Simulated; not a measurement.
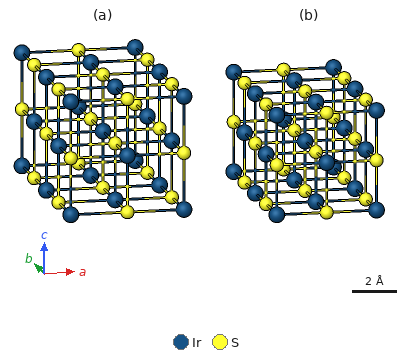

The structure of a crystal of IrS (a generated structure, set up in Fm-3m) before (left) and after (right) a relaxation, at one scale.

The picture is a ball-and-stick view of the conventional cell (4 times the calculation's cell), repeated 1 × 2 × 1 with one cell outlined, seen slightly off an axis. Lengths and directions refer to the drawn axes.

The run lets cell and atoms move.

Level of theory: Kohn-Sham DFT of a periodic cell, PBEsol, built-in PAW.

Input
```yaml
crystal:
  lattice:
    - [0.0, 2.67210594, 2.67210594]
    - [2.67210594, 0.0, 2.67210594]
    - [2.67210594, 2.67210594, 0.0]
  atoms:
    - { symbol: Ir, position: [0.0, 0.0, 0.0] }
    - { symbol: S, position: [0.5, 0.5, 0.5] }
hamiltonian:
  xc: pbesol
  pseudopotentials: { kind: paw }
kpoints:
  mp_grid: { grid: [9, 9, 9] }
scf:
  occupations: { method: fermi_dirac, width: 0.05 }
output:
  forces: true
  stress: true
  eigenvalues: true
relax:
  f_tol: 0.01
  max_steps: 40
  cell: { stress_tol: 0.05, p_target: 30.0 }
```

Command:
```bash
dft run input.yaml --threads 2 --pin off --max-ram 5632MiB --backend cpu --events-out ev --progress --plain --runs-dir out
```

Summarise the run.

Answer. Over 5 accepted moves (6 points after the start) the energy falls by 423 meV per atom. With the target pressure of 30 GPa, the enthalpy E + pV changes by −1556 meV per atom. All forces vanish by symmetry, so only the cell relaxes. The pressure goes from −29.10 to 30.00 GPa. At 1 point the geometry stayed and the basis and grid were re-selected for the new cell (energy shift of 1.5 meV per atom at most each time). The atoms keep their places relative to the cell (all moves are under 0.005 Å). The volume changes by −31.7 %, with a = b = c 5.344 → 4.706 Å (−11.9 %). Among the contacts that change: Ir–S 2.672 → 2.353 Å. The space group stays Fm-3m (No. 225). Cost: 5.6 s on 2 threads of Arm Neoverse V1, with other jobs on the host, peak memory 0.31 GiB.
